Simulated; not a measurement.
Molecular dynamics of ZrH$_{5}$O$_{3}$F (part 1 of 3)

- system: ZrH$_{5}$O$_{3}$F
- method: RKS PBE0-D4/def2-SVP

It belongs to a series of runs on one base structure; here: dynamics from the highest image of the converged band. Figures and captions count atoms from 1; the log counts them from 0 in places.

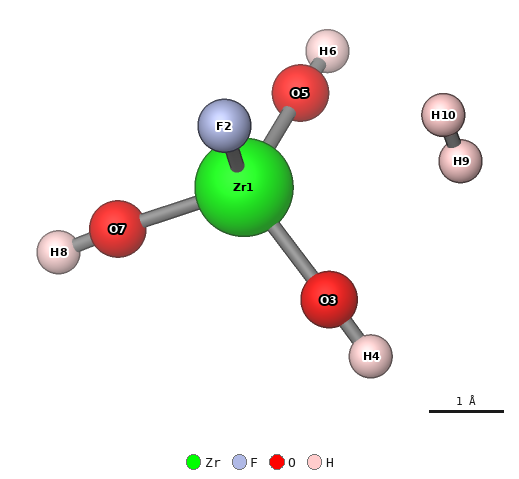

The input geometry (ball-and-stick view, seen at a tilt; atoms are numbered from 1 in the order of the input). Sticks mark near contacts. Bond lengths as drawn: F–Zr 1.92 Å, H–H 0.76 Å, H–O 0.95 Å and O–Zr 1.92 Å.

## The input
```yaml
crystal:
  periodic: [false, false, false]
  atoms:
    - { symbol: Zr, position_ang: [-0.3268, -0.296555, 0.158934] }
    - { symbol: F, position_ang: [-0.347866, -0.107675, 2.072709] }
    - { symbol: O, position_ang: [1.481664, -0.510129, -0.450646] }
    - { symbol: H, position_ang: [2.343039, -0.622177, -0.847342] }
    - { symbol: O, position_ang: [-1.128443, 1.257445, -0.631125] }
    - { symbol: H, position_ang: [-1.523063, 1.98145, -1.112831] }
    - { symbol: O, position_ang: [-1.349657, -1.854573, -0.291087] }
    - { symbol: H, position_ang: [-1.838153, -2.610704, -0.609898] }
    - { symbol: H, position_ang: [1.976116, 1.917396, 1.059772] }
    - { symbol: H, position_ang: [1.568364, 2.133422, 1.664711] }
basis:
  gaussian: { orbitals: def2-SVP }
hamiltonian:
  xc: pbe0
  dispersion: d4
md:
  timestep: 0.5
  n_steps: 151
  ensemble: nve
  temperature: 300.0
  initial_velocities: maxwell_boltzmann
  seed: 9310
```

Hardware: 2 threads of Arm Neoverse V2, 24 GiB of memory available, shared host.

Run as:
```bash
dft run input.yaml --threads 2 --pin off --max-ram 3072MiB --backend cpu --events-out ev --progress --plain --runs-dir out
```

## What the program printed
```
Engine: dft, aarch64-unknown-linux-gnu
Functional definition: PBE0
  parameter a = 0.25
  parameter kappa = 0.804
  parameter beta = 0.06672455060314922
  exchange = (1 - a)*pbe_x(kappa = kappa, mu = beta*pi^2/3) + a*exact_x
  correlation = pbe_c(beta = beta)
1183 factors; integrals over basis functions are off by at most 2.9e-4 eV
mean field evaluation 1: about -10195.4263 eV, gradient 9.3e1 eV
mean field evaluation 2: about -10148.0673 eV, gradient 1.8e2 eV
mean field evaluation 4: about -10210.1512 eV, gradient 4.7e0 eV
mean field evaluation 8: about -10210.2381 eV, gradient 3.8e-1 eV
mean field evaluation 16: about -10210.2383 eV, gradient 1.6e-5 eV
mean field -10210.23831758 eV, -375.2193374231 hartree, gradient 1.6e-5 eV, S^2 0.000000; 0 other end points of the search recorded, 0 dependent functions left out
the calculation of the forces begins
reference -10210.23838474 eV, -375.2193398910 hartree; 25, 25 occupied and 87, 87 virtual orbitals, 1183 factors
md step     0: t =     0.00 fs  T =   300.0 K  F+E_penalty+E_count = -10210.38844757 eV  E_kin = 0.310224 eV  conserved = -10210.07822357 eV  (27 SCF iters)
these checks for a lower state are left out or cut short: starts, cluster_reference, orbital_swaps, neighbouring_geometries, increment
1183 factors; integrals over basis functions are off by at most 2.9e-4 eV
mean field -10210.23238061 eV, -375.2191192432 hartree, gradient 1.2e-5 eV, S^2 0.000000; 0 other end points of the search recorded, 0 dependent functions left out
the calculation of the forces begins
reference -10210.23244778 eV, -375.2191217118 hartree; 25, 25 occupied and 87, 87 virtual orbitals, 1183 factors
md step     1: t =     0.50 fs  T =   294.6 K  F+E_penalty+E_count = -10210.38274485 eV  E_kin = 0.304667 eV  conserved = -10210.07807788 eV  (31 SCF iters, 3 dispersion substeps)
[... from here on the SCF iterations and repeated set-up lines of each step are left out, up to the last step ...]
md step     2: t =     1.00 fs  T =   281.5 K  F+E_penalty+E_count = -10210.36867620 eV  E_kin = 0.291093 eV  conserved = -10210.07758283 eV  (31 SCF iters, 3 dispersion substeps)
md step     3: t =     1.50 fs  T =   267.8 K  F+E_penalty+E_count = -10210.35399959 eV  E_kin = 0.276963 eV  conserved = -10210.07703691 eV  (31 SCF iters, 3 dispersion substeps)
md step     4: t =     2.00 fs  T =   261.4 K  F+E_penalty+E_count = -10210.34708634 eV  E_kin = 0.270265 eV  conserved = -10210.07682147 eV  (31 SCF iters, 3 dispersion substeps)
md step     5: t =     2.50 fs  T =   265.1 K  F+E_penalty+E_count = -10210.35123002 eV  E_kin = 0.274139 eV  conserved = -10210.07709103 eV  (31 SCF iters, 3 dispersion substeps)
md step     6: t =     3.00 fs  T =   275.3 K  F+E_penalty+E_count = -10210.36236146 eV  E_kin = 0.284723 eV  conserved = -10210.07763862 eV  (31 SCF iters, 3 dispersion substeps)
md step     7: t =     3.50 fs  T =   284.3 K  F+E_penalty+E_count = -10210.37208113 eV  E_kin = 0.293991 eV  conserved = -10210.07809007 eV  (32 SCF iters, 3 dispersion substeps)
md step     8: t =     4.00 fs  T =   285.4 K  F+E_penalty+E_count = -10210.37326976 eV  E_kin = 0.295076 eV  conserved = -10210.07819376 eV  (32 SCF iters, 3 dispersion substeps)
md step     9: t =     4.50 fs  T =   276.7 K  F+E_penalty+E_count = -10210.36403757 eV  E_kin = 0.286101 eV  conserved = -10210.07793667 eV  (31 SCF iters, 3 dispersion substeps)
md step    10: t =     5.00 fs  T =   261.7 K  F+E_penalty+E_count = -10210.34809809 eV  E_kin = 0.270613 eV  conserved = -10210.07748469 eV  (31 SCF iters, 3 dispersion substeps)
md step    11: t =     5.50 fs  T =   246.8 K  F+E_penalty+E_count = -10210.33228624 eV  E_kin = 0.255214 eV  conserved = -10210.07707216 eV  (32 SCF iters, 3 dispersion substeps)
md step    12: t =     6.00 fs  T =   237.9 K  F+E_penalty+E_count = -10210.32292607 eV  E_kin = 0.246031 eV  conserved = -10210.07689508 eV  (32 SCF iters, 3 dispersion substeps)
md step    13: t =     6.50 fs  T =   237.6 K  F+E_penalty+E_count = -10210.32275324 eV  E_kin = 0.245722 eV  conserved = -10210.07703097 eV  (32 SCF iters, 3 dispersion substeps)
md step    14: t =     7.00 fs  T =   244.0 K  F+E_penalty+E_count = -10210.32968930 eV  E_kin = 0.252280 eV  conserved = -10210.07740964 eV  (31 SCF iters, 3 dispersion substeps)
md step    15: t =     7.50 fs  T =   251.5 K  F+E_penalty+E_count = -10210.33792817 eV  E_kin = 0.260077 eV  conserved = -10210.07785099 eV  (32 SCF iters, 3 dispersion substeps)
md step    16: t =     8.00 fs  T =   254.0 K  F+E_penalty+E_count = -10210.34076919 eV  E_kin = 0.262632 eV  conserved = -10210.07813677 eV  (31 SCF iters, 3 dispersion substeps)
md step    17: t =     8.50 fs  T =   247.5 K  F+E_penalty+E_count = -10210.33403143 eV  E_kin = 0.255936 eV  conserved = -10210.07809569 eV  (29 SCF iters, 3 dispersion substeps)
md step    18: t =     9.00 fs  T =   233.0 K  F+E_penalty+E_count = -10210.31865206 eV  E_kin = 0.240950 eV  conserved = -10210.07770201 eV  (32 SCF iters, 3 dispersion substeps)
md step    19: t =     9.50 fs  T =   216.4 K  F+E_penalty+E_count = -10210.30091420 eV  E_kin = 0.223759 eV  conserved = -10210.07715520 eV  (32 SCF iters, 3 dispersion substeps)
md step    20: t =    10.00 fs  T =   205.4 K  F+E_penalty+E_count = -10210.28924781 eV  E_kin = 0.212431 eV  conserved = -10210.07681656 eV  (31 SCF iters, 3 dispersion substeps)
md step    21: t =    10.50 fs  T =   204.9 K  F+E_penalty+E_count = -10210.28878005 eV  E_kin = 0.211837 eV  conserved = -10210.07694355 eV  (31 SCF iters, 3 dispersion substeps)
md step    22: t =    11.00 fs  T =   212.9 K  F+E_penalty+E_count = -10210.29755734 eV  E_kin = 0.220109 eV  conserved = -10210.07744823 eV  (32 SCF iters, 3 dispersion substeps)
md step    23: t =    11.50 fs  T =   222.3 K  F+E_penalty+E_count = -10210.30785666 eV  E_kin = 0.229890 eV  conserved = -10210.07796677 eV  (31 SCF iters, 3 dispersion substeps)
md step    24: t =    12.00 fs  T =   225.7 K  F+E_penalty+E_count = -10210.31159135 eV  E_kin = 0.233423 eV  conserved = -10210.07816812 eV  (31 SCF iters, 3 dispersion substeps)
md step    25: t =    12.50 fs  T =   219.9 K  F+E_penalty+E_count = -10210.30536885 eV  E_kin = 0.227394 eV  conserved = -10210.07797446 eV  (31 SCF iters, 3 dispersion substeps)
md step    26: t =    13.00 fs  T =   207.2 K  F+E_penalty+E_count = -10210.29184282 eV  E_kin = 0.214294 eV  conserved = -10210.07754920 eV  (31 SCF iters, 3 dispersion substeps)
md step    27: t =    13.50 fs  T =   193.6 K  F+E_penalty+E_count = -10210.27736660 eV  E_kin = 0.200222 eV  conserved = -10210.07714465 eV  (31 SCF iters, 3 dispersion substeps)
md step    28: t =    14.00 fs  T =   184.9 K  F+E_penalty+E_count = -10210.26814822 eV  E_kin = 0.191196 eV  conserved = -10210.07695230 eV  (32 SCF iters, 3 dispersion substeps)
md step    29: t =    14.50 fs  T =   183.9 K  F+E_penalty+E_count = -10210.26723415 eV  E_kin = 0.190205 eV  conserved = -10210.07702916 eV  (24 SCF iters, 3 dispersion substeps)
md step    30: t =    15.00 fs  T =   189.7 K  F+E_penalty+E_count = -10210.27352326 eV  E_kin = 0.196209 eV  conserved = -10210.07731402 eV  (32 SCF iters, 3 dispersion substeps)
md step    31: t =    15.50 fs  T =   198.2 K  F+E_penalty+E_count = -10210.28266426 eV  E_kin = 0.204984 eV  conserved = -10210.07768061 eV  (32 SCF iters, 3 dispersion substeps)
md step    32: t =    16.00 fs  T =   204.1 K  F+E_penalty+E_count = -10210.28905041 eV  E_kin = 0.211072 eV  conserved = -10210.07797856 eV  (32 SCF iters, 3 dispersion substeps)
md step    33: t =    16.50 fs  T =   203.3 K  F+E_penalty+E_count = -10210.28824366 eV  E_kin = 0.210185 eV  conserved = -10210.07805861 eV  (32 SCF iters, 3 dispersion substeps)
md step    34: t =    17.00 fs  T =   194.8 K  F+E_penalty+E_count = -10210.27929130 eV  E_kin = 0.201457 eV  conserved = -10210.07783473 eV  (32 SCF iters, 3 dispersion substeps)
md step    35: t =    17.50 fs  T =   182.3 K  F+E_penalty+E_count = -10210.26591197 eV  E_kin = 0.188526 eV  conserved = -10210.07738556 eV  (32 SCF iters, 3 dispersion substeps)
md step    36: t =    18.00 fs  T =   172.2 K  F+E_penalty+E_count = -10210.25510546 eV  E_kin = 0.178119 eV  conserved = -10210.07698661 eV  (28 SCF iters, 3 dispersion substeps)
md step    37: t =    18.50 fs  T =   170.2 K  F+E_penalty+E_count = -10210.25291687 eV  E_kin = 0.175975 eV  conserved = -10210.07694156 eV  (23 SCF iters, 3 dispersion substeps)
md step    38: t =    19.00 fs  T =   176.6 K  F+E_penalty+E_count = -10210.25996291 eV  E_kin = 0.182660 eV  conserved = -10210.07730277 eV  (24 SCF iters, 3 dispersion substeps)
md step    39: t =    19.50 fs  T =   186.6 K  F+E_penalty+E_count = -10210.27070937 eV  E_kin = 0.192911 eV  conserved = -10210.07779877 eV  (32 SCF iters, 3 dispersion substeps)
md step    40: t =    20.00 fs  T =   192.8 K  F+E_penalty+E_count = -10210.27747874 eV  E_kin = 0.199398 eV  conserved = -10210.07808062 eV  (31 SCF iters, 3 dispersion substeps)
md step    41: t =    20.50 fs  T =   191.2 K  F+E_penalty+E_count = -10210.27567582 eV  E_kin = 0.197669 eV  conserved = -10210.07800718 eV  (32 SCF iters, 3 dispersion substeps)
md step    42: t =    21.00 fs  T =   182.2 K  F+E_penalty+E_count = -10210.26607314 eV  E_kin = 0.188382 eV  conserved = -10210.07769134 eV  (31 SCF iters, 3 dispersion substeps)
md step    43: t =    21.50 fs  T =   170.1 K  F+E_penalty+E_count = -10210.25329161 eV  E_kin = 0.175944 eV  conserved = -10210.07734779 eV  (32 SCF iters, 3 dispersion substeps)
md step    44: t =    22.00 fs  T =   160.0 K  F+E_penalty+E_count = -10210.24259839 eV  E_kin = 0.165465 eV  conserved = -10210.07713377 eV  (32 SCF iters, 3 dispersion substeps)
md step    45: t =    22.50 fs  T =   155.0 K  F+E_penalty+E_count = -10210.23740855 eV  E_kin = 0.160307 eV  conserved = -10210.07710113 eV  (24 SCF iters, 3 dispersion substeps)
md step    46: t =    23.00 fs  T =   155.8 K  F+E_penalty+E_count = -10210.23834248 eV  E_kin = 0.161110 eV  conserved = -10210.07723215 eV  (24 SCF iters, 3 dispersion substeps)
md step    47: t =    23.50 fs  T =   160.5 K  F+E_penalty+E_count = -10210.24341487 eV  E_kin = 0.165935 eV  conserved = -10210.07747976 eV  (32 SCF iters, 3 dispersion substeps)
md step    48: t =    24.00 fs  T =   165.4 K  F+E_penalty+E_count = -10210.24881107 eV  E_kin = 0.171047 eV  conserved = -10210.07776444 eV  (32 SCF iters, 3 dispersion substeps)
md step    49: t =    24.50 fs  T =   166.6 K  F+E_penalty+E_count = -10210.25021936 eV  E_kin = 0.172256 eV  conserved = -10210.07796324 eV  (32 SCF iters, 3 dispersion substeps)
md step    50: t =    25.00 fs  T =   161.3 K  F+E_penalty+E_count = -10210.24478847 eV  E_kin = 0.166846 eV  conserved = -10210.07794240 eV  (32 SCF iters, 3 dispersion substeps)
md step    51: t =    25.50 fs  T =   150.3 K  F+E_penalty+E_count = -10210.23311631 eV  E_kin = 0.155459 eV  conserved = -10210.07765773 eV  (31 SCF iters, 3 dispersion substeps)
md step    52: t =    26.00 fs  T =   137.8 K  F+E_penalty+E_count = -10210.21975222 eV  E_kin = 0.142498 eV  conserved = -10210.07725400 eV  (32 SCF iters, 3 dispersion substeps)
md step    53: t =    26.50 fs  T =   129.4 K  F+E_penalty+E_count = -10210.21087385 eV  E_kin = 0.133857 eV  conserved = -10210.07701690 eV  (24 SCF iters, 3 dispersion substeps)
md step    54: t =    27.00 fs  T =   128.5 K  F+E_penalty+E_count = -10210.21002668 eV  E_kin = 0.132891 eV  conserved = -10210.07713539 eV  (23 SCF iters, 3 dispersion substeps)
md step    55: t =    27.50 fs  T =   133.3 K  F+E_penalty+E_count = -10210.21537960 eV  E_kin = 0.137870 eV  conserved = -10210.07750990 eV  (25 SCF iters, 3 dispersion substeps)
md step    56: t =    28.00 fs  T =   138.6 K  F+E_penalty+E_count = -10210.22118333 eV  E_kin = 0.143331 eV  conserved = -10210.07785255 eV  (29 SCF iters, 3 dispersion substeps)
md step    57: t =    28.50 fs  T =   139.3 K  F+E_penalty+E_count = -10210.22201537 eV  E_kin = 0.144058 eV  conserved = -10210.07795703 eV  (32 SCF iters, 3 dispersion substeps)
md step    58: t =    29.00 fs  T =   133.6 K  F+E_penalty+E_count = -10210.21596267 eV  E_kin = 0.138138 eV  conserved = -10210.07782476 eV  (32 SCF iters, 3 dispersion substeps)
md step    59: t =    29.50 fs  T =   123.0 K  F+E_penalty+E_count = -10210.20480680 eV  E_kin = 0.127231 eV  conserved = -10210.07757626 eV  (32 SCF iters, 3 dispersion substeps)
md step    60: t =    30.00 fs  T =   111.2 K  F+E_penalty+E_count = -10210.19231006 eV  E_kin = 0.114983 eV  conserved = -10210.07732739 eV  (32 SCF iters, 3 dispersion substeps)
md step    61: t =    30.50 fs  T =   101.8 K  F+E_penalty+E_count = -10210.18238388 eV  E_kin = 0.105230 eV  conserved = -10210.07715394 eV  (25 SCF iters, 3 dispersion substeps)
md step    62: t =    31.00 fs  T =    97.4 K  F+E_penalty+E_count = -10210.17779466 eV  E_kin = 0.100686 eV  conserved = -10210.07710835 eV  (24 SCF iters, 3 dispersion substeps)
md step    63: t =    31.50 fs  T =    98.7 K  F+E_penalty+E_count = -10210.17926818 eV  E_kin = 0.102045 eV  conserved = -10210.07722303 eV  (23 SCF iters, 3 dispersion substeps)
md step    64: t =    32.00 fs  T =   104.0 K  F+E_penalty+E_count = -10210.18500683 eV  E_kin = 0.107527 eV  conserved = -10210.07747993 eV  (32 SCF iters, 3 dispersion substeps)
md step    65: t =    32.50 fs  T =   109.5 K  F+E_penalty+E_count = -10210.19104897 eV  E_kin = 0.113266 eV  conserved = -10210.07778274 eV  (32 SCF iters, 3 dispersion substeps)
md step    66: t =    33.00 fs  T =   111.1 K  F+E_penalty+E_count = -10210.19284166 eV  E_kin = 0.114872 eV  conserved = -10210.07796984 eV  (32 SCF iters, 3 dispersion substeps)
md step    67: t =    33.50 fs  T =   106.2 K  F+E_penalty+E_count = -10210.18773798 eV  E_kin = 0.109842 eV  conserved = -10210.07789575 eV  (31 SCF iters, 3 dispersion substeps)
md step    68: t =    34.00 fs  T =    96.3 K  F+E_penalty+E_count = -10210.17711749 eV  E_kin = 0.099559 eV  conserved = -10210.07755823 eV  (31 SCF iters, 3 dispersion substeps)
md step    69: t =    34.50 fs  T =    86.2 K  F+E_penalty+E_count = -10210.16626502 eV  E_kin = 0.089103 eV  conserved = -10210.07716175 eV  (32 SCF iters, 3 dispersion substeps)
md step    70: t =    35.00 fs  T =    81.5 K  F+E_penalty+E_count = -10210.16122491 eV  E_kin = 0.084234 eV  conserved = -10210.07699123 eV  (25 SCF iters, 3 dispersion substeps)
md step    71: t =    35.50 fs  T =    84.5 K  F+E_penalty+E_count = -10210.16457912 eV  E_kin = 0.087413 eV  conserved = -10210.07716563 eV  (25 SCF iters, 3 dispersion substeps)
md step    72: t =    36.00 fs  T =    93.0 K  F+E_penalty+E_count = -10210.17368557 eV  E_kin = 0.096147 eV  conserved = -10210.07753866 eV  (32 SCF iters, 3 dispersion substeps)
md step    73: t =    36.50 fs  T =   101.5 K  F+E_penalty+E_count = -10210.18278097 eV  E_kin = 0.104923 eV  conserved = -10210.07785770 eV  (31 SCF iters, 3 dispersion substeps)
md step    74: t =    37.00 fs  T =   105.2 K  F+E_penalty+E_count = -10210.18676986 eV  E_kin = 0.108808 eV  conserved = -10210.07796163 eV  (32 SCF iters, 3 dispersion substeps)
md step    75: t =    37.50 fs  T =   102.5 K  F+E_penalty+E_count = -10210.18380401 eV  E_kin = 0.105970 eV  conserved = -10210.07783363 eV  (32 SCF iters, 3 dispersion substeps)
md step    76: t =    38.00 fs  T =    94.9 K  F+E_penalty+E_count = -10210.17568991 eV  E_kin = 0.098136 eV  conserved = -10210.07755346 eV  (29 SCF iters, 3 dispersion substeps)
md step    77: t =    38.50 fs  T =    86.5 K  F+E_penalty+E_count = -10210.16670596 eV  E_kin = 0.089462 eV  conserved = -10210.07724440 eV  (32 SCF iters, 3 dispersion substeps)
md step    78: t =    39.00 fs  T =    81.8 K  F+E_penalty+E_count = -10210.16163987 eV  E_kin = 0.084603 eV  conserved = -10210.07703716 eV  (25 SCF iters, 3 dispersion substeps)
md step    79: t =    39.50 fs  T =    83.8 K  F+E_penalty+E_count = -10210.16369917 eV  E_kin = 0.086669 eV  conserved = -10210.07702992 eV  (25 SCF iters, 3 dispersion substeps)
md step    80: t =    40.00 fs  T =    92.6 K  F+E_penalty+E_count = -10210.17296086 eV  E_kin = 0.095712 eV  conserved = -10210.07724890 eV  (32 SCF iters, 3 dispersion substeps)
md step    81: t =    40.50 fs  T =   104.8 K  F+E_penalty+E_count = -10210.18600115 eV  E_kin = 0.108381 eV  conserved = -10210.07762052 eV  (32 SCF iters, 3 dispersion substeps)
md step    82: t =    41.00 fs  T =   115.2 K  F+E_penalty+E_count = -10210.19711687 eV  E_kin = 0.119142 eV  conserved = -10210.07797488 eV  (32 SCF iters, 3 dispersion substeps)
md step    83: t =    41.50 fs  T =   118.9 K  F+E_penalty+E_count = -10210.20102259 eV  E_kin = 0.122921 eV  conserved = -10210.07810152 eV  (31 SCF iters, 3 dispersion substeps)
md step    84: t =    42.00 fs  T =   114.3 K  F+E_penalty+E_count = -10210.19605126 eV  E_kin = 0.118176 eV  conserved = -10210.07787511 eV  (31 SCF iters, 3 dispersion substeps)
```

The PBE0-D4/def2-SVP dynamics run behind this (10 atoms in its input) took 7.5 min on 2 threads of Arm Neoverse V2. The machine was shared with other jobs. The program was a development build.
